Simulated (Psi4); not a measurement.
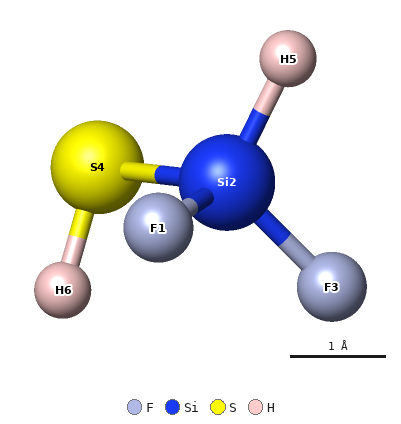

The structure (ball-and-stick view, seen at a tilt; atoms are numbered from 1 in the order of the input). Bond lengths as drawn: F–Si 1.58 Å, H–S 1.35 Å, H–Si 1.47 Å and S–Si 2.10 Å.

# Single-point calculation, with input and output: SiH$_{2}$SF$_{2}$

The run: single-point calculation of SiH$_{2}$SF$_{2}$, SMILES F[SiH](F)S. Method and program: HF/6-311+G**, RHF (Psi4 1.11).

The geometry comes from this level: PBE0-D4/def2-TZVP.

The input (input.inp)
```
memory 1600 MB

molecule geom {
  0 1
  F     -0.390100    -1.503700     0.703600
  Si     0.413300    -0.308900     0.041100
  F      0.491500    -0.663200    -1.501700
  S     -0.555100     1.532600     0.355800
  H      1.769100    -0.249400     0.605800
  H     -1.686500     1.128700    -0.250700
  symmetry c1
}

set globals {
  basis                   6-311+G**
  scf_type                df
  diis                    false
  scf_initial_accelerator none
  maxiter                 80
}

result, w = energy('scf', return_wfn=True)
```

Hardware: 1 thread of Intel Xeon @ 2.50GHz (Skylake/Cascade Lake), 16 GiB of memory available, shared host.

Command:
```bash
psi4 -i input.inp -o input.out -n 1
```

The program's output
```
Psi4 1.11 release

   => Loading Basis Set <=

    Name: 6-311+G**
    Role: ORBITAL
    Keyword: BASIS

         ---------------------------------------------------------
                                   SCF
                              RHF Reference
                        1 Threads,   1525 MiB Core
         ---------------------------------------------------------

  ==> Geometry <==

    Molecular point group: c1
    Full point group: C1

    Geometry (in Angstrom), charge = 0, multiplicity = 1:

       Center              X                  Y                   Z               Mass
    ------------   -----------------  -----------------  -----------------  -----------------
         F           -0.348332414870    -1.504468940524     0.726401111802    18.998403162730
         SI           0.455067585130    -0.309668940524     0.063901111802    27.976926534650
         F            0.533267585130    -0.663968940524    -1.478898888198    18.998403162730
         S           -0.513332414870     1.531831059476     0.378601111802    31.972071174400
         H            1.810867585130    -0.250168940524     0.628601111802     1.007825032230
         H           -1.644732414870     1.127931059476    -0.227898888198     1.007825032230

  Running in c1 symmetry.

  Rotational constants: A =      0.23345  B =      0.10889  C =      0.08296 [cm^-1]
  Rotational constants: A =   6998.67377  B =   3264.33229  C =   2487.21394 [MHz]
  Nuclear repulsion =  231.421512621891139

  Charge       = 0
  Multiplicity = 1
  Electrons    = 50
  Nalpha       = 25
  Nbeta        = 25

  ==> Algorithm <==

  SCF Algorithm Type is DF.
  DIIS disabled.
  MOM disabled.
  Fractional occupation disabled.
  Guess Type is SAD.
  Energy threshold   = 1.00e-06
  Density threshold  = 1.00e-06
  Integral threshold = 1.00e-12

  ==> Primary Basis <==

  Basis Set: 6-311+G**
    Blend: 6-311+G**
    Number of shells: 56
    Number of basis functions: 116
    Number of Cartesian functions: 120
    Spherical Harmonics?: true
    Max angular momentum: 2

   => Loading Basis Set <=

    Name: (6-311+G** AUX)
    Role: JKFIT
    Keyword: DF_BASIS_SCF

  ==> Integral Setup <==

  DFHelper Memory: AOs need 0.058 GiB; user supplied 1.118 GiB.
  SCF_SUBTYPE=INCORE selected. In-core MEM_DF algorithm will be used.
  Using in-core AOs.

  ==> MemDFJK: Density-Fitted J/K Matrices <==

    J tasked:                   Yes
    K tasked:                   Yes
    wK tasked:                   No
    Memory [MiB]:              1144
    Algorithm:                 Core
    Schwarz Cutoff:           1E-12
    Mask sparsity (%):       5.2765
    Fitting Condition:        1E-10

   => Auxiliary Basis Set <=

  Basis Set: (6-311+G** AUX)
    Blend: HEAVY-AUG-CC-PVTZ-JKFIT
    Number of shells: 164
    Number of basis functions: 560
    Number of Cartesian functions: 692
    Spherical Harmonics?: true
    Max angular momentum: 4

  Minimum eigenvalue in the overlap matrix is 1.4966099327E-03.
  Reciprocal condition number of the overlap matrix is 2.0973670335E-04.
    Using symmetric orthogonalization.

  ==> Pre-Iterations <==

  SCF Guess: Superposition of Atomic Densities via on-the-fly atomic UHF (no occupation information).

   -------------------------
    Irrep   Nso     Nmo
   -------------------------
     A        116     116
   -------------------------
    Total     116     116
   -------------------------

  ==> Iterations <==

                           Total Energy        Delta E     RMS |[F,P]|

   @DF-RHF iter SAD:  -885.99614089550164   -8.85996e+02   0.00000e+00
   @DF-RHF iter   1:  -886.64551730822859   -6.49376e-01   4.36101e-03
   @DF-RHF iter   2:  -886.71052016412568   -6.50029e-02   2.55423e-03
   @DF-RHF iter   3:  -886.72559733679509   -1.50772e-02   1.63980e-03
   @DF-RHF iter   4:  -886.73087288593558   -5.27555e-03   1.05878e-03
   @DF-RHF iter   5:  -886.73307509923166   -2.20221e-03   6.99249e-04
   @DF-RHF iter   6:  -886.73399715224434   -9.22053e-04   4.57708e-04
   @DF-RHF iter   7:  -886.73439759010398   -4.00438e-04   3.02027e-04
   @DF-RHF iter   8:  -886.73456946662759   -1.71877e-04   1.98363e-04
   @DF-RHF iter   9:  -886.73464415058993   -7.46840e-05   1.30719e-04
   @DF-RHF iter  10:  -886.73467639677449   -3.22462e-05   8.59586e-05
   @DF-RHF iter  11:  -886.73469038795463   -1.39912e-05   5.66072e-05
   @DF-RHF iter  12:  -886.73469644085662   -6.05290e-06   3.72429e-05
   @DF-RHF iter  13:  -886.73469906487003   -2.62401e-06   2.45183e-05
   @DF-RHF iter  14:  -886.73470020094669   -1.13608e-06   1.61346e-05
   @DF-RHF iter  15:  -886.73470069324912   -4.92302e-07   1.06205e-05
   @DF-RHF iter  16:  -886.73470090645981   -2.13211e-07   6.98961e-06
   @DF-RHF iter  17:  -886.73470099883639   -9.23766e-08   4.60059e-06
   @DF-RHF iter  18:  -886.73470103884699   -4.00106e-08   3.02789e-06
   @DF-RHF iter  19:  -886.73470105618026   -1.73333e-08   1.99291e-06
   @DF-RHF iter  20:  -886.73470106369018   -7.50993e-09   1.31166e-06
   @DF-RHF iter  21:  -886.73470106694288   -3.25269e-09   8.63310e-07
  Energy and wave function converged.

  ==> Post-Iterations <==

    Orbital Energies [Eh]
    ---------------------

    Doubly Occupied:

       1A    -91.980614     2A    -68.897205     3A    -26.313628
       4A    -26.313617     5A     -8.985321     6A     -6.667401
       7A     -6.666729     8A     -6.664903     9A     -6.235103
      10A     -4.344071    11A     -4.343158    12A     -4.341836
      13A     -1.629958    14A     -1.609147    15A     -1.007278
      16A     -0.808935    17A     -0.735007    18A     -0.719246
      19A     -0.706948    20A     -0.678637    21A     -0.659645
      22A     -0.618765    23A     -0.543856    24A     -0.485018
      25A     -0.414491

    Virtual:

      26A      0.055061    27A      0.068719    28A      0.074062
      29A      0.076126    30A      0.102130    31A      0.109239
      32A      0.113178    33A      0.148168    34A      0.163797
      35A      0.171710    36A      0.187771    37A      0.202519
      38A      0.243943    39A      0.320290    40A      0.329424
      41A      0.357185    42A      0.358442    43A      0.380350
      44A      0.391807    45A      0.410483    46A      0.416032
      47A      0.432901    48A      0.442767    49A      0.447831
      50A      0.463015    51A      0.485702    52A      0.529189
      53A      0.548241    54A      0.581790    55A      0.698292
      56A      0.756708    57A      0.802279    58A      0.869583
      59A      0.905218    60A      0.944477    61A      1.022656
      62A      1.088741    63A      1.112743    64A      1.215172
      65A      1.236647    66A      1.352034    67A      1.422083
      68A      1.427463    69A      1.534887    70A      1.547633
      71A      1.608147    72A      1.609869    73A      1.643657
      74A      1.666413    75A      1.667677    76A      1.708338
      77A      1.775864    78A      1.793283    79A      1.819547
      80A      1.990419    81A      1.992801    82A      2.154835
      83A      2.247872    84A      2.283397    85A      2.322048
      86A      2.403983    87A      2.884706    88A      2.945882
      89A      4.187405    90A      4.189232    91A      4.195928
      92A      4.198437    93A      4.206355    94A      4.257482
      95A      4.266417    96A      4.346461    97A      4.525164
      98A      4.698059    99A      6.167591   100A      6.901026
     101A      6.905196   102A      6.949007   103A      6.976743
     104A      6.994550   105A      7.018794   106A      8.464988
     107A     12.178364   108A     12.275034   109A     12.288733
     110A     18.381674   111A     18.427198   112A     18.475465
     113A     68.744261   114A     68.761453   115A    143.907614
     116A    192.327297

    Final Occupation by Irrep:
              A
    DOCC [    25 ]
    NA   [    25 ]
    NB   [    25 ]

  @DF-RHF Final Energy:  -886.73470106694288

   => Energetics <=

    Nuclear Repulsion Energy =            231.4215126218911394
    One-Electron Energy =               -1691.5713971353975467
    Two-Electron Energy =                 573.4151834465634465
    Total Energy =                       -886.7347010669428755

Computation Completed

Properties will be evaluated at   0.000000,   0.000000,   0.000000 [a0]

Properties computed using the SCF density matrix

 Multipole Moments:

 ------------------------------------------------------------------------------------
     Multipole            Electronic (a.u.)      Nuclear  (a.u.)        Total (a.u.)
 ------------------------------------------------------------------------------------

 L = 1.  Multiply by 2.5417464519 to convert [e a0] to [Debye]
 Dipole X            :          0.0789481           -0.0223380            0.0566102
 Dipole Y            :         -2.5809494            2.9021525            0.3212031
 Dipole Z            :         -0.9519542            1.0969021            0.1449479
 Magnitude           :                                                    0.3569118

 ------------------------------------------------------------------------------------

	total time  =          3 seconds =       0.05 minutes

    Psi4 run time: 0:00:02.60
```

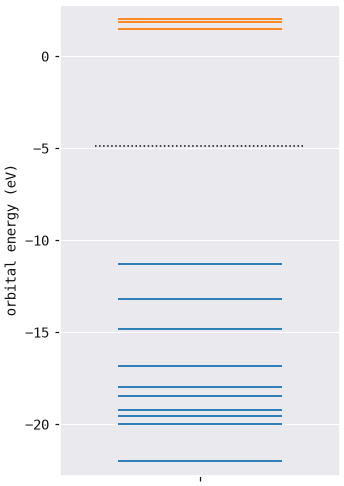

Orbital energies near the frontier; the dotted line parts filled from empty levels, and levels within 0.02 eV of each other stand side by side. Highest filled −11.28 eV, lowest empty 1.50 eV, 12.78 eV apart.

Summary

| quantity | value |
| --- | --- |
| outcome | converged |
| total energy | −886.734701 hartree |
| basis functions | 116 |
| HOMO | −11.28 eV |
| LUMO | 1.50 eV |
| dipole moment | 0.91 D |
| wall time | 4.2 s |
| peak memory | 0.24 GiB |
